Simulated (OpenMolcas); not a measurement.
C2H5NSi (SMILES C[SiH2]C#N): methods side by side

The species is C2H5NSi (9 atoms), meant as a singlet with charge 0. As SMILES, `C[SiH2]C#N`. The shape is that of a PBE0-D4/def2-TZVP optimisation.

Quantity: the dipole moment, in D. The values are calculated.

| level | kind | program | value (D) | CPU time |
| --- | --- | --- | --- | --- |
| PBE/cc-pVDZ | GGA | OpenMolcas | 3.71 | 56 s |
| revPBE/cc-pVDZ | GGA | OpenMolcas | 3.69 | 49 s |
| M06-L/cc-pVDZ | meta-GGA | OpenMolcas | 3.87 | 61 s |
| TPSS/cc-pVDZ | meta-GGA | OpenMolcas | 3.72 | 65 s |
| r2SCAN/cc-pVDZ | meta-GGA | OpenMolcas | 3.82 | 72 s |
| B3LYP/cc-pVDZ | global hybrid | OpenMolcas | 3.77 | 42 s |
| BHLYP/cc-pVDZ | global hybrid | OpenMolcas | 3.88 | 36 s |
| M06-2X/cc-pVDZ | hybrid meta-GGA | OpenMolcas | 3.82 | 43 s |

The values span 3.69 to 3.88 D. Magnitudes only. CPU times are rough (shared hosts): they show what a rung costs within a factor of a few.

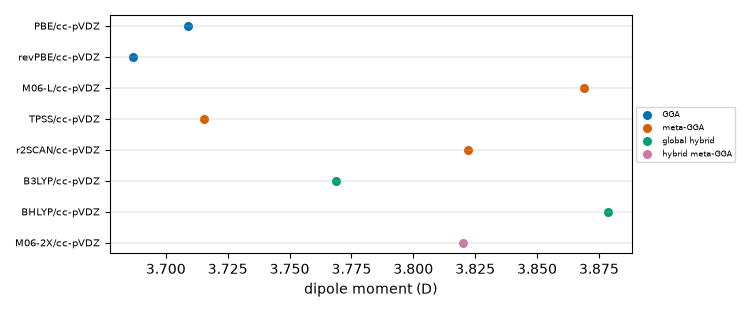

The values of the table, level by level.

Hardware for the timed runs behind this: one thread of AMD EPYC 7R43 (Zen 3). The machines were shared with other jobs.
